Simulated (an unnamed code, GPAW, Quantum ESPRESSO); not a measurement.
# Photoemission of K on a BP sheet in every 14 sites

Aim: core-level components, unfolded bands and work function of K on a BP sheet in every 14 sites.

Calculated with the unnamed code, Quantum ESPRESSO 7.5 and GPAW 26.7.0; DFT, PBEsol, plane-wave PAW, default files, scalar-relativistic, in the first sound run; inputs show where later runs differ.

## 1. Set-up

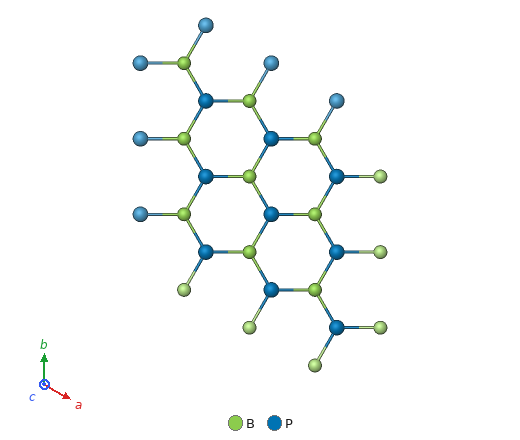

The starting structure, seen from above (boron green, phosphorus blue). 3×3×1 cells are drawn. Some periodic images of atoms are drawn too.

The cell holds 2 atoms: 1 B and 1 P. Cell: a = 3.210 Å, b = 3.210 Å, c = 16.000 Å, α = 90.0°, β = 90.0°, γ = 120.0°. It derives from BP. Vacuum lies along c.

## 2. The plain sheet

The plain sheet, as typed and not relaxed, is the reference.

The input, input.yaml:

```yaml
crystal:
  lattice:
    - [3.21, 0.0, 0.0]
    - [-1.605, 2.7799415461, 0.0]
    - [0.0, 0.0, 16.0]
  atoms:
    - { symbol: B, position: [0.3333333333, 0.6666666667, 0.5] }
    - { symbol: P, position: [0.6666666667, 0.3333333333, 0.5] }
kpoints:
  mp_grid: { grid: [24, 24, 1] }
  band_path:
    path:
      - [0.3333333333333, 0.3333333333333, 0.0]
      - [0.0, 0.0, 0.0]
      - [0.5, 0.0, 0.0]
      - [0.3333333333333, 0.3333333333333, 0.0]
    npoints: 20
scf:
  occupations: { method: fermi_dirac, width: 0.03 }
  n_extra_bands: 8
hamiltonian:
  xc: pbesol
  pseudopotentials: { kind: paw }
output:
  forces: true
  write_potential: true
  volumetric_format: []
  efg: { contact_densities: true }
  dos:
    projected: true
    de: 0.05
    e_range: [-30, 12]
    method: { smearing: { sigma: 0.1, scheme: gaussian } }
  fatbands: true
```

The run is started by

```sh
$ dft run input.yaml --threads 8 --pin off --max-ram 22528MiB --backend cpu --events-out ev --progress --plain --runs-dir out
```

Numbers of over 12 decimals in the logs are rounded to 6 here.

What it wrote:

```text
scf.n_extra_bands = 8 over 4 filled bands (N_el = 8.0): the run solves 12 bands
Engine: dft, aarch64-unknown-linux-gnu
Pseudopotentials: kind: paw
Pseudopotential: B, paw, valence charge 3, recommended cutoff 420 eV (normal), B.paw
Pseudopotential: P, paw, valence charge 5, recommended cutoff 420 eV (normal), P.paw
Functional definition: PBEsol
  exchange = pbesol_x
  correlation = pbesol_c
Crystal: 2 atoms, lattice volume = 142.778 Å³
Basis set: ecut = 420 eV, 2825 PW (Γ), exchange–correlation on 48×48×216 points (8 copies of the dense FFT grid, shifted against one another)
Bands: 12, of which v1, the nominal top of the filled ones, is band 4 counted from 1 (3 counted from 0)
Symmetry: 12 space group operations
Space group: P-6m2 (ITA 187), of the structure as read, at distance tolerance 5.2e-5 Å
k-points: 61 of 576 (time reversal used)
Non-local potential: B, projectors of the file, l = 0: 2, l = 1: 2, l = 2: 1
Non-local potential: P, projectors of the file, l = 0: 2, l = 1: 2, l = 2: 2
PAW form: soft (Blöchl's): semilocal exchange-correlation on the pseudo side does not see the compensation charge
PAW frozen core: B, regenerated for the run's functional, and the local potential with it (the file was generated under x = pbe(κ = 0.804, μ = 0.219515), c = pbe(β = 0.066725))
PAW frozen core: P, regenerated for the run's functional, and the local potential with it (the file was generated under x = pbe(κ = 0.804, μ = 0.219515), c = pbe(β = 0.066725))
PAW one-centre angular grid: B, 110 points (default); XC on 64 Gauss nodes
PAW one-centre angular grid: P, 110 points (default); XC on 64 Gauss nodes
Initial density: superposition of atomic densities (neutral atoms: chi_scale 0, normalization atom), corrected by the library's trained network
Initial wavefunctions: pseudopotential atomic-orbital guess
Functional: x = pbesol(κ = 0.804, μ = 0.123457), c = pbesol(β = 0.046)
SCF iter   1: F=—  HF=-892.619367 eV  |F-HF|=—  |Δ(HF+E_count)|=         —  Δρ=1.40e-3  dr2=2.62e-3  ethr=1.77e-3  ⟨swp⟩=6.9  Hψ=6389  notcnv=0  defer=11
preconditioner: auto → none  [insulator: Δε(μ)=0.846 eV  Ē_g=12.975 eV  σ=0.030 eV  W_gap=1.00  n_scr=8 (ndim 8)  ℏωp=8.8 eV  f_vac=0.700  D(μ)=0.00/eV (n_scr^D=0)  ε∞_Penn≈1.5]
SCF iter   2: F=—  HF=-892.621486 eV  |F-HF|=—  |Δ(HF+E_count)|=   2.12e-3  Δρ=6.02e-4  dr2=4.78e-4  ethr=3.28e-5  ⟨swp⟩=3.0  Hψ=1887  notcnv=0  defer=138
SCF iter   3: F=—  HF=-892.621938 eV  |F-HF|=—  |Δ(HF+E_count)|=   4.52e-4  Δρ=1.40e-4  dr2=3.85e-5  ethr=5.97e-6  ⟨swp⟩=2.8  Hψ=1148  notcnv=0  defer=138
SCF iter   4: F=—  HF=-892.621940 eV  |F-HF|=—  |Δ(HF+E_count)|=   1.65e-6  Δρ=5.20e-5  dr2=3.88e-6  ethr=4.82e-7  ⟨swp⟩=2.3  Hψ=823  notcnv=0  defer=138
SCF iter   5: F=—  HF=-892.621943 eV  |F-HF|=—  |Δ(HF+E_count)|=   2.98e-6  Δρ=1.81e-5  dr2=4.90e-7  ethr=4.85e-8  ⟨swp⟩=2.0  Hψ=1046  notcnv=0  defer=138
iter 6 met the thresholds in force, and the SCF goes on: an eigenvalue changes by 42.14 meV, over its tolerance of 10.00 meV (output.eigenvalues, Limitations)
SCF iter   6: F=-892.621944 eV  HF=-892.621944 eV  |F-HF|=9.29e-8  |Δ(HF+E_count)|=   9.55e-7  Δρ=3.09e-6  dr2=1.06e-8  ethr=1.25e-9  ⟨swp⟩=17.7  Hψ=6359  notcnv=0
SCF iter   7: F=-892.621944 eV  HF=-892.621944 eV  |F-HF|=5.66e-10  |Δ(HF+E_count)|=   9.64e-8  Δρ=1.48e-6  dr2=3.02e-9  ethr=1.33e-10  ⟨swp⟩=11.2  Hψ=4920  notcnv=0
SCF 1 converged in 7 iterations: F = -892.621944 eV  dr2 = 3.02e-9
  greatest PAW one-centre occupation: 0.774 electrons in one spin orbital (limit 2), on the P atom at site 1 (counted from 0), in its partial waves of l = 0
NSCF: frozen V_eff on 61 k-points
SCF converged after 7 iterations
an eigenvalue changed by more than its tolerance at an iteration that met the thresholds in force, so the SCF went on 1 time: the last check found none over its tolerance
Free energy (F): -892.621944 eV
Harris-Foulkes:  -892.621944 eV  (|F-HF|=5.66e-10)
Internal energy: -892.621944 eV  (E = F + TS)
E sigma→0 (E₀):  -892.621944 eV
Fermi energy:    -2.424644 eV
--- Per-component energies (eV) ---
  E_band       = -71.040621
  E_kinetic    = 118.343722
  E_local      = -1423.246427  (includes V_loc(G=0)·N_el)
  E_nonlocal   = 46.171944
  E_hartree    = 647.887804
  E_xc         = -92.179033
  E_vxc        = -97.617579  (∫ρ·V_xc dr)
  E_paw        = -629.759393  (= ΣΔE_a)
  E_vpaw       = -10.467501  (= ΣTr[D̂ρ^β])
  E_aug_tail   = 0.000000  (compensation charges beyond the density's cutoff)
  E_ewald      = 440.098631
  E_core_change = 0.060807  (= ΣΔE_core)
  E_smearing   = -0.000000  (= −TS)
  E_closure    = -0.000000  (closes the sum)
  Σ components = -892.621944   (vs F -892.621944, Δ=0.00e0)
--- Forces (eV/Å), atoms counted from 1 ---
  atom   1  B      0.00000000    -0.00000000     0.00000000
  atom   2  P     -0.00000000    -0.00000000     0.00000000
  max |Σ_I F_I| component: 2.78e-16 eV/Å
--- PAW observables at the nuclei: V_zz in 10²¹ V/m², potentials from the cell's mean, atoms counted from 1 ---
  atom   1  B  V_zz =    +1.800508   η = 0.0000   by run symmetry: allowed
            electrostatic potential = -313.010489 V   contact ρ = 481.966807 e/Å³
  atom   2  P  V_zz =    +1.270893   η = 0.0000   by run symmetry: allowed
            electrostatic potential = -1483.097972 V   contact ρ = 15957.157475 e/Å³
--- Band table (eV; the first three rows and the last of 61) ---
  k-point 0: bands = [-16.5489, -7.0380, -4.4974, -4.4974, 0.9724, 1.7611, 1.7611, 2.2262, ... 4 higher]
  k-point 1: bands = [-16.5224, -7.0092, -4.6398, -4.5521, 1.0019, 1.7082, 1.8720, 2.2591, ... 4 higher]
  k-point 2: bands = [-16.4431, -6.9229, -5.0349, -4.7042, 1.0854, 1.5780, 2.1924, 2.3577, ... 4 higher]
  k-point 60: bands = [-13.1043, -10.7442, -9.1731, -2.8586, -1.9903, 3.4272, 4.4368, 5.5113, ... 4 higher]
```

Wall time 5.7 s (8 threads of Arm Neoverse N1, shared host); peak memory 0.6 GiB.

The column dr2 measures how far the density is from self-consistency, as an energy; F and HF (Harris–Foulkes) agree once it is small.

This step gave:

```yaml
free_energy: -892.6219 eV
fermi_energy: -2.425 eV
symmetry_operations: 12
gap_on_the_k_mesh: 0.8683 eV
zero_of_energy: valence-band maximum
share_of_occupied_states_in_no_projected_shell: 0.0112 of the occupied states in the window
gap_on_the_path: 0.8683 eV
least_direct_gap_on_the_path: 0.8683 eV
valence_top_on_path: 0 eV
ionisation_potential_upper_face: 5.173 eV
upper_vacuum_level_less_the_lowest_empty_level_kohn_sham_affinity: 4.305 eV
ionisation_potential_lower_face: 5.173 eV
```

The electronic bands at the labelled points (eV, zero at the valence-band maximum; v1 is the highest filled band, c1 the lowest empty one):

```tsv
point	v4	v3	v2	v1	c1	c2	c3	c4
K	-10.25	-7.89	-6.32	0.00	0.87	6.29	7.29	8.37
Γ	-13.69	-4.18	-1.64	-1.64	3.83	4.62	4.62	5.08
M	-10.89	-8.33	-3.64	-1.06	1.44	2.79	7.87	8.86
K	-10.25	-7.89	-6.32	0.00	0.87	6.29	7.29	8.37
```

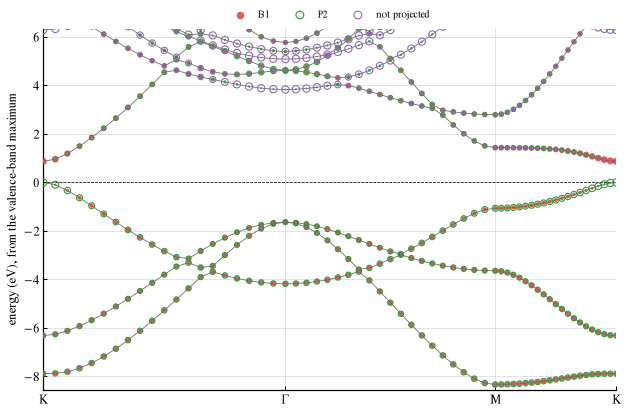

Electronic bands along the path; dots are coloured as in the legend, and their area grows with the weight.

This run's widths, added to any smearing of the DOS itself: Gaussian 0.3 eV, Lorentzian 0.1 eV plus 0.05 an eV of depth. Table of intensity by binding energy, zero at the valence-band maximum; values in % of the maximum within 13 eV:

```tsv
binding energy (eV)	21.2 eV	150 eV	1486.7 eV	5414.7 eV	5950 eV
-1	1.12	1.49	1.01	0.541	0.522
0	6.30	13.0	7.67	2.92	2.72
1	45.7	63.5	35.5	12.7	11.7
2	65.9	67.3	36.6	13.5	12.5
3	81.4	81.1	45.2	18.1	16.9
4	82.9	85.3	50.0	22.1	20.9
5	44.1	51.0	33.5	17.9	17.3
6	34.3	45.6	31.9	18.4	17.8
7	25.2	45.0	33.2	20.3	19.7
8	31.4	65.6	42.8	22.4	21.5
9	5.22	10.9	10.8	8.47	8.37
10	8.97	16.7	29.1	28.8	28.8
11	24.9	55.5	99.9	99.9	99.9
12	-	48.1	78.5	76.3	76.2
13	-	42.3	67.3	65.0	64.9
14	-	14.5	23.1	22.4	22.3
15	-	3.77	5.86	5.62	5.61
```

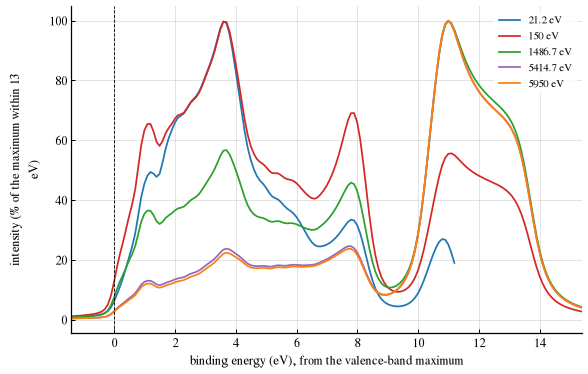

Intensity against binding energy.

From the valence-band maximum. Planar mean, electrostatic potential against z:

```tsv
z (Å)	planar mean, electrostatic potential (eV)
0	5.17
2	5.17
4	5.17
6	4.99
8	-20.5
10	4.99
12	5.17
14	5.17
```

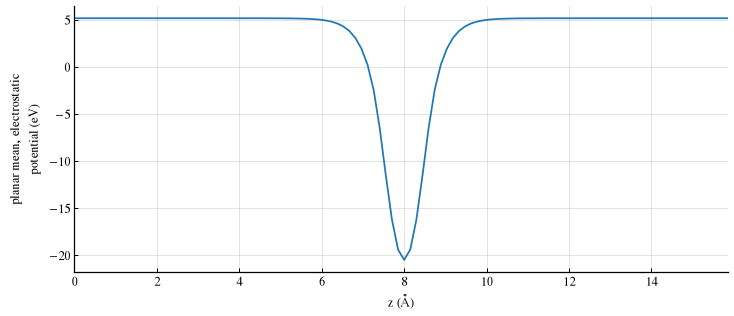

Planar mean, electrostatic potential against z.

The spectra weight each projected shell by its atomic cross section (Dirac–Hartree–Slater) and angular factor, for unpolarised light with the analyser at 45° from the beam. Broadening, on top of any smearing of the DOS itself: a Gaussian of 0.3 eV and a Lorentzian of 0.1 eV plus 0.05 times the binding energy (full widths), Fermi edge at 300 K. Each atom is damped by exp[−depth/(λ cos θ)], θ = 0° from the normal, λ from the universal curve. Curves are cut 10 eV under the photon energy, above any shell that the free atom's threshold puts out of reach, or at the lower edge of the window: 11.2 eV at 21.2 eV, 15.4 eV at 150 eV, 15.4 eV at 1486.7 eV, 15.4 eV at 5414.7 eV and 15.4 eV at 5950 eV. Dipole terms alone, which is rough above 3 keV; no background, satellites or final-state effects.

How the area divides among the shells (%):

```tsv
shell	21.2 eV	150 eV	1486.7 eV	5414.7 eV	5950 eV
B 2s	7.1	14.3	8.1	5.5	5.4
B 2p	70.4	7.7	0.6	0.1	0.1
P 3s	0.6	18.9	52.3	75.6	77.0
P 3p	21.9	59.1	39.0	18.8	17.6
```

Cross sections used, in Mb an electron:

```tsv
shell	21.2 eV	150 eV	1486.7 eV	5414.7 eV	5950 eV
B 2s	0.80	0.050	1.4e-4	2.8e-6	2.1e-6
B 2p	1.6	0.0076	2.4e-6	1.4e-8	9.2e-9
P 3s	0.075	0.054	7.5e-4	3.1e-5	2.4e-5
P 3p	0.40	0.052	1.6e-4	2.0e-6	1.5e-6
```

(Part 1 of 7 ends here.)

[Logs are printed without paths, hosts, clocks, repeated set-up lines and the standing remarks that a program may print on its own settings, such as how far it seeks lower states.]

[Hosts, paths, dates, database ids (printed as entryN), source tags and the programs' standing remarks are cut or masked in the printed files.]

[Maps of the electrostatic potential energy from the unnamed code leave out the sawtooth potential of an applied field or a dipole correction, so their vacuum need not be flat; work functions include it.]
